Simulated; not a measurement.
**Geometry relaxation of BSiNH8O (part 1 of 2)**

The run: geometry relaxation of BSiNH8O. Method and program: RKS PBE0-D4/def2-SVP.

The input holds or restrains some coordinates. It belongs to a series of runs on one base structure; here: pulled along the bonds that form and break, towards end B. Figures and captions count atoms from 1; the log counts them from 0 in places.

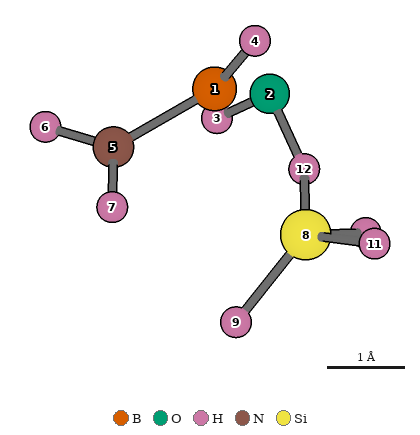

Figure 1. The input geometry (ball-and-stick view, seen at a tilt; atoms are numbered from 1 in the order of the input). Bond lengths as drawn: B–H 1.19 Å, B–N 1.55 Å, H–N 1.06 Å, H–O 1.01 to 1.12 Å and H–Si 1.42 to 1.46 Å.

### Input file
```yaml
crystal:
  periodic: [false, false, false]
  atoms:
    - { symbol: B, position_ang: [0.0, 0.0, 0.0] }
    - { symbol: O, position_ang: [0.0, 0.0, 1.76] }
    - { symbol: H, position_ang: [-0.9095, -0.2814, 2.0971] }
    - { symbol: H, position_ang: [1.0305, 0.0, -0.595] }
    - { symbol: "N", position_ang: [-1.3423, 0.0, -0.775] }
    - { symbol: H, position_ang: [-2.0112, -0.8164, -0.6764] }
    - { symbol: H, position_ang: [-1.5914, 0.8164, -1.4036] }
    - { symbol: Si, position_ang: [-0.2814, 2.1166, 0.7095] }
    - { symbol: H, position_ang: [-1.6383, 2.5579, 0.4002] }
    - { symbol: H, position_ang: [-0.0669, 2.1796, 2.1523] }
    - { symbol: H, position_ang: [0.6781, 2.9876, 0.037] }
    - { symbol: H, position_ang: [-0.1476, 1.1102, 1.7067] }
basis:
  gaussian: { orbitals: def2-SVP }
hamiltonian:
  xc: pbe0
  dispersion: d4
relax:
  f_tol: 0.15
  max_steps: 25
  restrain:
    - { distance: [0, 7], at: 1.95, k: 30.0 }
    - { distance: [11, 1], at: 1.01, k: 30.0 }
    - { distance: [0, 1], at: 2.61, k: 30.0 }
    - { distance: [11, 7], at: 2.66, k: 30.0 }
```

Hardware: 2 threads of Intel Xeon @ 2.50GHz (Skylake/Cascade Lake), 12 GiB of memory available, shared host.

Run as:
```bash
dft run input.yaml --threads 2 --pin off --max-ram 3072MiB --backend cpu --events-out ev --progress --plain --runs-dir out
```

### Log
```
The last accepted step is kept in [file] (removed where the run ends without a failure and the disk answers)
Engine: dft, x86_64-unknown-linux-gnu
Functional definition: PBE0
  parameter a = 0.25
  parameter kappa = 0.804
  parameter beta = 0.06672455060314922
  exchange = (1 - a)*pbe_x(kappa = kappa, mu = beta*pi^2/3) + a*exact_x
  correlation = pbe_c(beta = beta)
1077 factors; integrals over basis functions are off by at most 5.9e-4 eV
mean field evaluation 1: about -12196.2117 eV, gradient 5.6e1 eV
mean field evaluation 2: about -12188.8734 eV, gradient 8.0e1 eV
mean field evaluation 4: about -12202.6084 eV, gradient 2.9e0 eV
mean field evaluation 8: about -12202.6564 eV, gradient 8.5e-2 eV
mean field evaluation 16: about -12202.6564 eV, gradient 3.0e-5 eV
mean field -12202.65639986 eV, -448.4393514374 hartree, gradient 3.0e-5 eV, S^2 0.000000; 0 other end points of the search recorded, 0 dependent functions left out
the calculation of the forces begins
reference -12202.65642811 eV, -448.4393524755 hartree; 21, 21 occupied and 79, 79 virtual orbitals, 1077 factors
relax step   1: F+E_penalty+E_count = -12202.84006011 eV  Δ(F+E_penalty+E_count) = +0.000e0 eV  max|allowed force component| = 7.119e0 eV/Å  E_restraint = 35.32288334 eV  max|allowed force component, restraints' pulls added| = 3.596e1 eV/Å  Δτ_max = 0.0000 Å  (27 SCF iters, accepted)
  distance B 0 - Si 7 = 2.2500 Å
  distance H 11 - O 1 = 1.1212 Å
  distance B 0 - O 1 = 1.7600 Å
  distance H 11 - Si 7 = 1.4231 Å
these checks for a lower state are left out or cut short: starts, cluster_reference, orbital_swaps, neighbouring_geometries, increment
1077 factors; integrals over basis functions are off by at most 7.9e-4 eV
mean field -12204.65613941 eV, -448.5128405102 hartree, gradient 1.1e-5 eV, S^2 0.000000; 0 other end points of the search recorded, 0 dependent functions left out
[... from here on the field's lines of each further geometry are left out, up to the last ...]
relax step   2: F+E_penalty+E_count = -12204.83821685 eV  Δ(F+E_penalty+E_count) = -1.998e0 eV  max|allowed force component| = 3.884e0 eV/Å  E_restraint = 18.48772567 eV  max|allowed force component, restraints' pulls added| = 2.221e1 eV/Å  Δτ_max = 0.1947 Å  (36 SCF iters, accepted)
relax step   3: F+E_penalty+E_count = -12205.41181774 eV  Δ(F+E_penalty+E_count) = -5.736e-1 eV  max|allowed force component| = 2.699e0 eV/Å  E_restraint = 7.53814801 eV  max|allowed force component, restraints' pulls added| = 1.358e1 eV/Å  Δτ_max = 0.1947 Å  (29 SCF iters, accepted)
relax step   4: F+E_penalty+E_count = -12205.77879481 eV  Δ(F+E_penalty+E_count) = -3.670e-1 eV  max|allowed force component| = 3.151e0 eV/Å  E_restraint = 1.73758241 eV  max|allowed force component, restraints' pulls added| = 7.227e0 eV/Å  Δτ_max = 0.1948 Å  (30 SCF iters, accepted)
relax step   5: F+E_penalty+E_count = -12206.41519171 eV  Δ(F+E_penalty+E_count) = -6.364e-1 eV  max|allowed force component| = 2.656e0 eV/Å  E_restraint = 0.12397721 eV  max|allowed force component, restraints' pulls added| = 2.491e0 eV/Å  Δτ_max = 0.1998 Å  (29 SCF iters, accepted)
relax step   6: F+E_penalty+E_count = -12207.21728011 eV  Δ(F+E_penalty+E_count) = -8.021e-1 eV  max|allowed force component| = 1.322e0 eV/Å  E_restraint = 0.01757315 eV  max|allowed force component, restraints' pulls added| = 1.075e0 eV/Å  Δτ_max = 0.1946 Å  (28 SCF iters, accepted)
relax step   7: F+E_penalty+E_count = -12207.59026593 eV  Δ(F+E_penalty+E_count) = -3.730e-1 eV  max|allowed force component| = 9.960e-1 eV/Å  E_restraint = 0.02058772 eV  max|allowed force component, restraints' pulls added| = 9.295e-1 eV/Å  Δτ_max = 0.1947 Å  (28 SCF iters, accepted)
relax step   8: F+E_penalty+E_count = -12207.73970344 eV  Δ(F+E_penalty+E_count) = -1.494e-1 eV  max|allowed force component| = 9.637e-1 eV/Å  E_restraint = 0.02214452 eV  max|allowed force component, restraints' pulls added| = 8.277e-1 eV/Å  Δτ_max = 0.2000 Å  (28 SCF iters, accepted)
relax step   9: F+E_penalty+E_count = -12207.83011808 eV  Δ(F+E_penalty+E_count) = -9.041e-2 eV  max|allowed force component| = 1.262e0 eV/Å  E_restraint = 0.01917400 eV  max|allowed force component, restraints' pulls added| = 1.262e0 eV/Å  Δτ_max = 0.1949 Å  (28 SCF iters, accepted)
relax step  10: F+E_penalty+E_count = -12207.90887899 eV  Δ(F+E_penalty+E_count) = -7.876e-2 eV  max|allowed force component| = 9.778e-1 eV/Å  E_restraint = 0.01902244 eV  max|allowed force component, restraints' pulls added| = 4.544e-1 eV/Å  Δτ_max = 0.2000 Å  (28 SCF iters, accepted)
relax step  11: F+E_penalty+E_count = -12207.91078379 eV  Δ(F+E_penalty+E_count) = -1.905e-3 eV  max|allowed force component| = 7.994e-1 eV/Å  E_restraint = 0.02003236 eV  max|allowed force component, restraints' pulls added| = 4.671e-1 eV/Å  Δτ_max = 0.1602 Å  (29 SCF iters, accepted)
relax step  12: F+E_penalty+E_count = -12207.93851463 eV  Δ(F+E_penalty+E_count) = -2.773e-2 eV  max|allowed force component| = 8.295e-1 eV/Å  E_restraint = 0.02126171 eV  max|allowed force component, restraints' pulls added| = 2.011e-1 eV/Å  Δτ_max = 0.1999 Å  (27 SCF iters, accepted)
relax step  13: F+E_penalty+E_count = -12207.92538974 eV  Δ(F+E_penalty+E_count) = +1.312e-2 eV  max|allowed force component| = 1.381e0 eV/Å  E_restraint = 0.01142067 eV  max|allowed force component, restraints' pulls added| = 1.058e0 eV/Å  Δτ_max = 0.1435 Å  (28 SCF iters, rejected (line search))
relax step  14: F+E_penalty+E_count = -12207.94740946 eV  Δ(F+E_penalty+E_count) = -8.895e-3 eV  max|allowed force component| = 8.334e-1 eV/Å  E_restraint = 0.01972311 eV  max|allowed force component, restraints' pulls added| = 1.476e-1 eV/Å  Δτ_max = 0.0718 Å  (27 SCF iters, accepted)
relax step  15: F+E_penalty+E_count = -12207.94751024 eV  Δ(F+E_penalty+E_count) = -1.008e-4 eV  max|allowed force component| = 1.055e0 eV/Å  E_restraint = 0.01460519 eV  max|allowed force component, restraints' pulls added| = 4.554e-1 eV/Å  Δτ_max = 0.0972 Å  (27 SCF iters, accepted)
relax step  16: F+E_penalty+E_count = -12207.95267333 eV  Δ(F+E_penalty+E_count) = -5.163e-3 eV  max|allowed force component| = 9.969e-1 eV/Å  E_restraint = 0.01496389 eV  max|allowed force component, restraints' pulls added| = 4.556e-1 eV/Å  Δτ_max = 0.1105 Å  (28 SCF iters, accepted)
relax step  17: F+E_penalty+E_count = -12207.96382885 eV  Δ(F+E_penalty+E_count) = -1.116e-2 eV  max|allowed force component| = 8.348e-1 eV/Å  E_restraint = 0.01682443 eV  max|allowed force component, restraints' pulls added| = 1.859e-1 eV/Å  Δτ_max = 0.0971 Å  (28 SCF iters, accepted)
relax step  18: F+E_penalty+E_count = -12207.97192132 eV  Δ(F+E_penalty+E_count) = -8.092e-3 eV  max|allowed force component| = 7.421e-1 eV/Å  E_restraint = 0.01868833 eV  max|allowed force component, restraints' pulls added| = 6.090e-2 eV/Å  Δτ_max = 0.1250 Å  (28 SCF iters, accepted)
relax step  19: F+E_penalty+E_count = -12207.96245374 eV  Δ(F+E_penalty+E_count) = +9.468e-3 eV  max|allowed force component| = 1.109e0 eV/Å  E_restraint = 0.01295795 eV  max|allowed force component, restraints' pulls added| = 7.768e-1 eV/Å  Δτ_max = 0.1829 Å  (27 SCF iters, rejected (line search))
relax step  20: F+E_penalty+E_count = -12207.97529480 eV  Δ(F+E_penalty+E_count) = -3.373e-3 eV  max|allowed force component| = 7.262e-1 eV/Å  E_restraint = 0.01846881 eV  max|allowed force component, restraints' pulls added| = 1.864e-1 eV/Å  Δτ_max = 0.0890 Å  (28 SCF iters, accepted)
relax step  21: F+E_penalty+E_count = -12207.97461238 eV  Δ(F+E_penalty+E_count) = +6.824e-4 eV  max|allowed force component| = 8.067e-1 eV/Å  E_restraint = 0.01664901 eV  max|allowed force component, restraints' pulls added| = 3.109e-1 eV/Å  Δτ_max = 0.0999 Å  (28 SCF iters, accepted)
the calculation of the forces begins
reference -12207.80734008 eV, -448.6286449990 hartree; 21, 21 occupied and 79, 79 virtual orbitals, 1077 factors
relax step  22: F+E_penalty+E_count = -12207.97920033 eV  Δ(F+E_penalty+E_count) = -4.588e-3 eV  max|allowed force component| = 6.807e-1 eV/Å  E_restraint = 0.01912960 eV  max|allowed force component, restraints' pulls added| = 2.001e-2 eV/Å  Δτ_max = 0.0228 Å  (28 SCF iters, accepted)
```

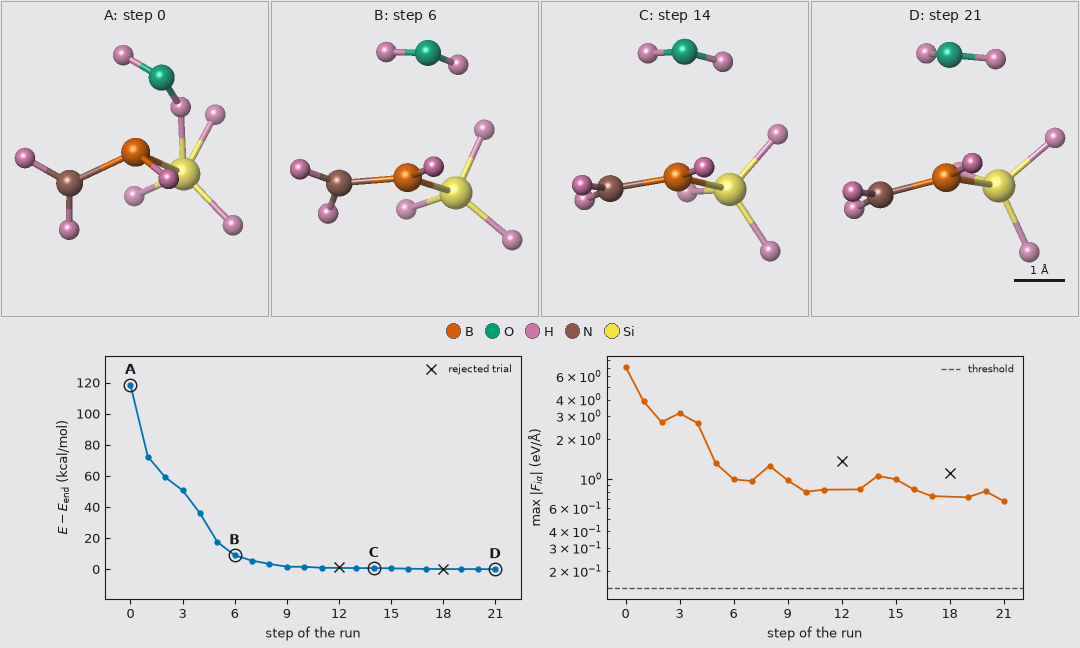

Figure 2. Frames of the restrained relaxation (ball-and-stick view, seen at a tilt) above the curves, on which the letters mark them (the first geometry is step 0 here and step 1 in the log).

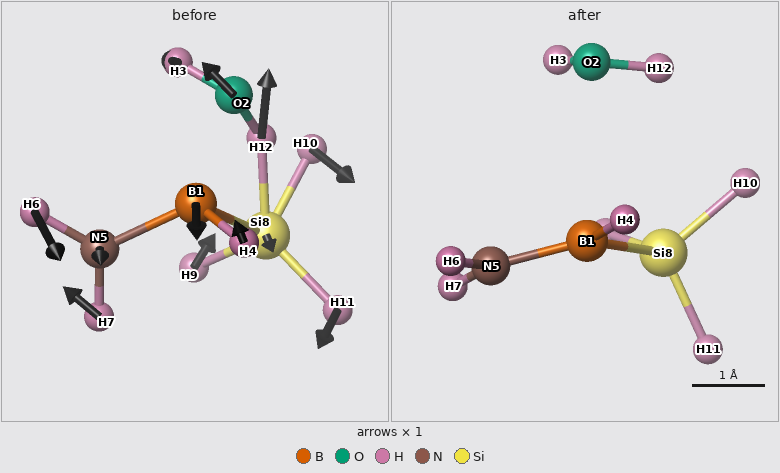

Figure 3. Before (left) and after (right) the restrained relaxation, at one scale (ball-and-stick view, seen at a tilt). The black arrows give the displacements, at true length. H6 moves most after the best rigid fit: 1.16 Å. Largest moves by element: H 1.16 Å, O 0.71 Å, B 0.58 Å, N 0.31 Å, Si 0.27 Å. Distances before and after: Si8–H12 1.423 → 2.663 Å, B1–Si8 2.250 → 1.973 Å, B1–N5 1.550 → 1.393 Å, O2–H12 1.121 → 0.983 Å. Bonds break: Si8–H12 (1.42 → 2.66 Å). Among the angles that change: N5–B1–Si8 92.8° → 121.4°, H4–B1–Si8 105.4° → 120.6°, H6–N5–H7 120.0° → 113.2°. The energy falls by 118.5 kcal/mol in 21 geometry steps. Largest force component: 7.1 eV/Å at the start, 0.68 eV/Å at the end. The line search rejected the trial steps at points 12, 18 (counted from 0) and went back. (Atoms are counted from 1 in the order of the input.)

```
  distance B 0 - Si 7 = 1.9727 Å
  distance H 11 - O 1 = 0.9827 Å
  distance B 0 - O 1 = 2.6116 Å
  distance H 11 - Si 7 = 2.6633 Å
1077 factors; integrals over basis functions are off by at most 5.8e-4 eV
mean field -12207.80731176 eV, -448.6286439582 hartree, gradient 1.7e-5 eV, S^2 0.000000; 1 other end points of the search recorded, 0 dependent functions left out
the calculation of the forces begins
reference -12207.80734008 eV, -448.6286449990 hartree; 21, 21 occupied and 79, 79 virtual orbitals, 1077 factors
Total energy: -12207.97922866 eV, -448.6349617876 hartree
Atom 0 at    -0.121826     0.451864    -0.333508 Å, force     0.043654    -0.604159    -0.333489 eV/Å
Atom 1 at    -0.527034    -0.207044     2.160883 Å, force     0.505794     0.573392     0.313770 eV/Å
Atom 2 at    -1.390958     0.159859     2.384328 Å, force     0.017899     0.001359    -0.001766 eV/Å
Atom 3 at     0.901638    -0.196315    -0.337178 Å, force    -0.002980     0.004884     0.001000 eV/Å
Atom 4 at    -1.211083    -0.053644    -1.039288 Å, force    -0.017115    -0.005425    -0.011051 eV/Å
Atom 5 at    -1.199615    -0.967221    -1.475163 Å, force    -0.000887    -0.002552     0.001440 eV/Å
Atom 6 at    -2.104153     0.415143    -1.119178 Å, force     0.000935     0.000568    -0.005866 eV/Å
Atom 7 at    -0.169020     2.247436     0.482145 Å, force    -0.017510     0.680736     0.216220 eV/Å
Atom 8 at    -1.542331     2.615210     0.980639 Å, force    -0.003556     0.002658     0.000570 eV/Å
Atom 9 at     0.736373     2.356978     1.680684 Å, force    -0.001326    -0.000296    -0.001659 eV/Å
Atom 10 at     0.249921     3.360163    -0.435300 Å, force    -0.004715    -0.000040     0.000113 eV/Å
Atom 11 at     0.098088     0.488071     2.463735 Å, force    -0.520192    -0.651123    -0.179282 eV/Å
Dipole moment:    -0.436003    -0.122687    -0.011573 e Å
```

### Trajectory as extended XYZ (Å, eV, eV/Å), 22 frames, from step=1 to step=22
```
12
Properties=species:S:1:pos:R:3:forces:R:3 step=1 energy=-12202.84006
B     0.0000    0.0000    0.0000   -2.8988   4.5746  -0.4031
O     0.0000    0.0000    1.7600   -2.0348  -3.2992   0.7306
H    -0.9095   -0.2814    2.0971    1.6391  -0.0300  -0.5873
H     1.0305    0.0000   -0.5950    0.8157  -1.1900   0.6173
N    -1.3423    0.0000   -0.7750    0.0771  -1.6275   1.0790
H    -2.0112   -0.8164   -0.6764    1.0261   1.5604  -0.8989
H    -1.5914    0.8164   -1.4036    0.1877  -1.7991   1.3984
Si   -0.2814    2.1166    0.7095    0.0935   3.9591  -7.1190
H    -1.6383    2.5579    0.4002   -0.6782   0.4293   0.2634
H    -0.0669    2.1796    2.1523    0.0468   0.8420   1.1902
H     0.6781    2.9876    0.0370    0.4819   1.0886   0.1746
H    -0.1476    1.1102    1.7067    1.2439  -4.5081   3.5546
12
Properties=species:S:1:pos:R:3:forces:R:3 step=2 energy=-12204.83822
B    -0.0211    0.1028   -0.0978   -2.2336   3.8838   0.1579
O     0.0021   -0.0447    1.8937   -0.8502  -1.0730  -0.7528
H    -0.9157   -0.2906    2.1029    0.2255  -0.4243   0.0474
H     1.0420   -0.0104   -0.5966    0.8743  -1.3275   0.4590
N    -1.3500   -0.0061   -0.7782   -0.0100  -1.1700   0.6591
H    -2.0051   -0.8096   -0.6825    0.8131   0.9078  -0.9296
H    -1.5947    0.8023   -1.3950   -0.2342  -1.3714   1.1534
Si   -0.2848    2.1806    0.5619    0.5335  -1.3229  -0.4921
H    -1.6527    2.5676    0.3965   -1.1894   0.7041  -0.1545
H    -0.0705    2.1866    2.1315   -0.1491   0.8115  -0.7688
H     0.6936    3.0117    0.0267    1.3995   2.0986  -0.6521
H    -0.1231    0.9803    1.8497    0.8204  -1.7167   1.2730
12
Properties=species:S:1:pos:R:3:forces:R:3 step=3 energy=-12205.41182
B    -0.0441    0.2130   -0.2049   -0.9759   2.6988   0.1870
O     0.0062   -0.0842    2.0090   -0.1379  -1.9711  -0.7377
H    -0.9224   -0.2984    2.1066   -0.4957  -0.7573   0.1812
H     1.0511   -0.0261   -0.5931    0.5242  -1.2703   0.4558
N    -1.3558   -0.0124   -0.7796   -0.2019  -0.5561   0.1861
H    -1.9971   -0.8066   -0.6916    0.6120   0.2683  -0.8850
H    -1.6017    0.7904   -1.3847   -0.6861  -1.0094   0.8907
Si   -0.2883    2.2145    0.4280    0.3087  -2.6703   2.3492
H    -1.6681    2.5763    0.3919   -1.2863   0.8099  -0.3797
H    -0.0735    2.1949    2.1090   -0.2096   0.7359  -1.7733
H     0.7144    3.0403    0.0144    1.9087   2.5959  -0.9471
H    -0.1007    0.8687    2.0077    0.6397   1.1257   0.4729
12
Properties=species:S:1:pos:R:3:forces:R:3 step=4 energy=-12205.77880
B    -0.0591    0.3248   -0.3037    0.1312   0.7970  -0.0089
O     0.0096   -0.1598    2.1073   -0.4498  -0.8176  -0.4583
H    -0.9383   -0.3220    2.1103   -0.3164  -0.7367   0.0583
H     1.0554   -0.0521   -0.5813   -0.1183  -0.8492   0.5051
N    -1.3619   -0.0148   -0.7812   -0.0028   0.0292   0.0537
H    -1.9830   -0.8120   -0.7090    0.4939  -0.2117  -0.7689
H    -1.6263    0.7778   -1.3715   -1.1084  -0.5917   0.5583
Si   -0.2916    2.2351    0.3189    0.3501  -1.7372   3.1506
H    -1.6908    2.5932    0.3809   -0.8976   0.7478  -0.4870
H    -0.0782    2.2103    2.0594   -0.1935   0.4346  -2.0542
H     0.7495    3.0923   -0.0028    1.3910   2.1645  -0.7260
H    -0.0653    0.7976    2.1855    0.7206   0.7710   0.1774
```

Run time: the PBE0-D4/def2-SVP relaxation behind this (12 atoms in its input) took 96 s (wall time) on 2 threads of Intel Xeon Platinum 8259CL (Skylake/Cascade Lake). The machine was shared, and the program was a development build.
